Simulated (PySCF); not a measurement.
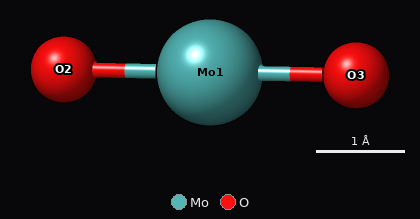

Figure 1. The structure as given in the input (ball-and-stick view, seen at a tilt; atoms are numbered from 1 in the order of the input). Sticks mark near contacts. Bond lengths as drawn: Mo–O 1.77 Å.

## Frequency calculation, with input and output: MoO2

- system: MoO2
- method: RKS-based PBE, Mo def2-TZVP with ECP28, O def2-TZVP; non-relativistic Hamiltonian with a scalar-relativistic core potential; density fitting (PySCF 2.14.0)

Input file
```python
from pyscf import gto, scf, dft
mol = gto.M(atom='''
Mo     0.000000     0.000000     0.000000
O      0.000000    -0.000000     1.765663
O     -0.000000     0.000000    -1.765663''',
    basis={'Mo': 'def2-TZVP', 'O': 'def2-TZVP'},
    ecp={'Mo': 'def2-TZVP'},
    charge=0, spin=0)
mf = dft.RKS(mol, xc='PBE')
mf.grids.atom_grid = (75, 302)
aux = {'Mo': 'def2-universal-JKFIT', 'O': 'def2-universal-JKFIT'}
mf = mf.density_fit(auxbasis=aux)
mf.conv_tol = 1e-09
mf.diis_space = 10
mf.max_cycle = 60
mf.verbose = 4
mf.kernel()
```

The script is an equivalent of the set-up of the self-consistent field. The run itself was carried out by a driver, which started from the orbitals of the step before it where there was one and computed the further properties.

Machine: 2 threads of Arm Neoverse V1, 112 GiB of memory available, shared host.

Run as:
```bash
OMP_NUM_THREADS=2 python axn.py task.json out
```

Log
```
init E= -218.543445855197
  HOMO = -0.210212578543714  LUMO = -0.203149641155939  gap/eV = 0.19219
cycle= 1 E= -218.54344585509  delta_E= 1.07e-10  |g|= 2.29e-05  |ddm|= 1.64e-05
  HOMO = -0.210213522091536  LUMO = -0.203150587518746  gap/eV = 0.19219
cycle= 2 E= -218.543445849249  delta_E= 5.84e-09  |g|= 0.000169  |ddm|= 0.000121
  HOMO = -0.210213140289294  LUMO = -0.203150204795572  gap/eV = 0.19219
cycle= 3 E= -218.543445855195  delta_E= -5.95e-09  |g|= 4.32e-06  |ddm|= 0.000107
  HOMO = -0.210212897527638  LUMO = -0.203149961375416  gap/eV = 0.19219
cycle= 4 E= -218.543445855199  delta_E= -3.81e-12  |g|= 7.45e-07  |ddm|= 2.1e-06
  HOMO = -0.210212815077401  LUMO = -0.203149878321281  gap/eV = 0.19219
Extra cycle  E= -218.543445855198  delta_E= 4.55e-13  |g|= 2.35e-06  |ddm|= 1.43e-06
converged SCF energy = -218.543445855198
```

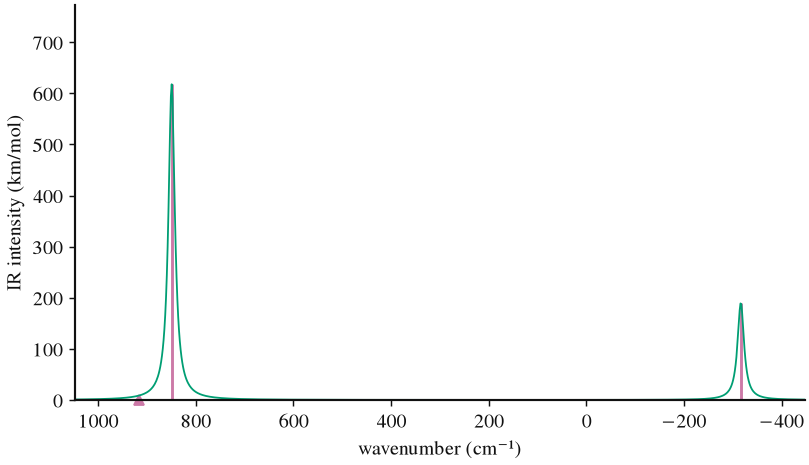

Figure 2. Harmonic infrared spectrum, unscaled: sticks (degenerate modes added up, dark ones marked on the axis) with a Lorentzian envelope of 16 cm⁻¹ full width, scaled to the tallest stick; imaginary modes are drawn at negative wavenumbers. 4 modes from 317i to 916 cm⁻¹, 2 imaginary beyond 8i (317i, 317i cm⁻¹): not a minimum. The strongest line is at 849 cm⁻¹ (618 km/mol). All modes, in cm⁻¹ (km/mol): 317i (95), 317i (95), 849 (618), 916 (0.0).

Key numbers

- outcome: converged
- total energy: −218.543446 hartree
- HOMO: −5.72 eV
- LUMO: −5.53 eV
- zero-point energy: 0.004023 hartree
- dipole moment: 0.00 D
- wavenumbers, lowest and highest: 317i and 916 cm⁻¹
- wall time: 18 s (CPU time 33 s)
- peak memory: 0.83 GiB

Notes

Checks after the run noted: the SCF density has lower symmetry than the nuclear frame. The run takes a singlet; with an open-shell metal another spin state may lie lower.
